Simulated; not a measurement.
```sh
dft run in.yaml --threads 2 --pin off --events-out ev --progress --plain --max-ram 4352MiB
```

```yaml
crystal:
  periodic: [false, false, false]
  atoms:
    - {symbol: Al, position_ang: [1.012862, -1.243983, 0.284529]}
    - {symbol: B, position_ang: [0.173688, 0.522959, -0.403457]}
    - {symbol: C, position_ang: [-0.398853, 1.701243, -0.856171]}
    - {symbol: S, position_ang: [-0.169004, -2.505351, 1.619334]}
    - {symbol: H, position_ang: [0.119068, 2.386835, -1.523188]}
    - {symbol: H, position_ang: [-1.400802, 2.017213, -0.575195]}
    - {symbol: H, position_ang: [2.460809, -1.747671, -0.091821]}
    - {symbol: H, position_ang: [-1.234041, -1.685748, 1.619681]}
basis:
  gaussian: {orbitals: def2-TZVPP}
hamiltonian: {xc: pbe, dispersion: d4}
```

What structure does this define?

It has 8 atoms: 1 carbon, 4 hydrogen, 1 aluminium, 1 boron and 1 sulfur (CH₄AlBS). The point group is Cs. All atoms lie on one plane. Coordination: 1 Al trigonal planar; 1 B linear; 1 C trigonal planar; 1 S bent.

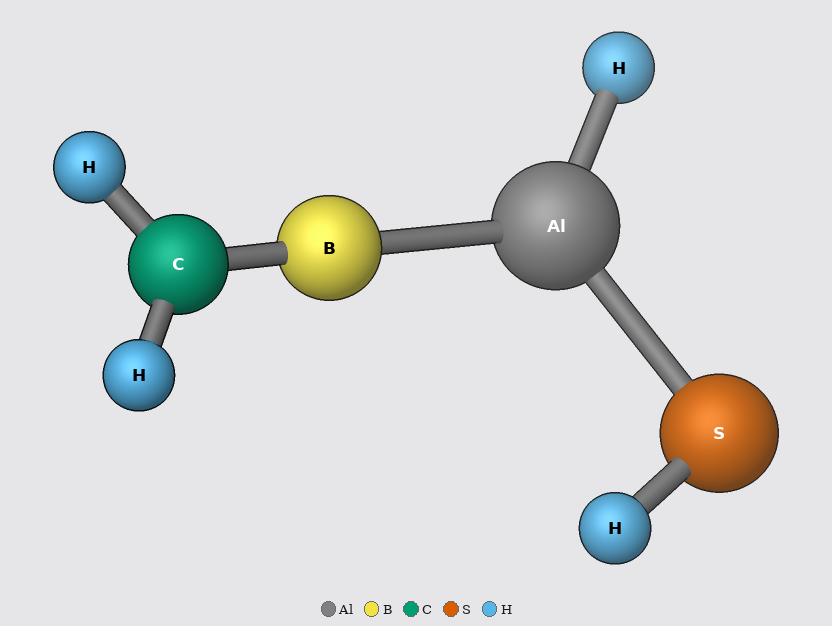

The PBE-D4/def2-TZVPP run behind this (8 atoms in its input) took 2.3 s of wall time on 2 threads of Arm Neoverse V1. The host was shared, and the program was a development build.
